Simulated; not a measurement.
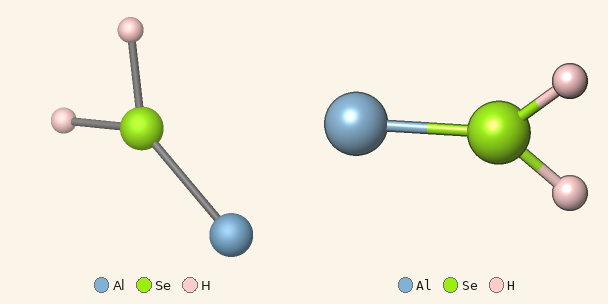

Simulated data, not a measurement (program: the program).

Both panels show the same species.

The species has charge −1 and is a spin singlet.

> What is the molecular formula?

AlH₂Se⁻, 4 atoms: 1 aluminium, 2 hydrogen and 1 selenium.

> Count the bonded pairs by element.

2 Se–H, 1 Al–Se. Sticks follow a distance rule.

Cost: the run behind this (4 atoms in its input) needed 12 s of wall time on 2 threads of Intel Xeon Platinum 8259CL. The host was shared with other jobs. The program was a development build.
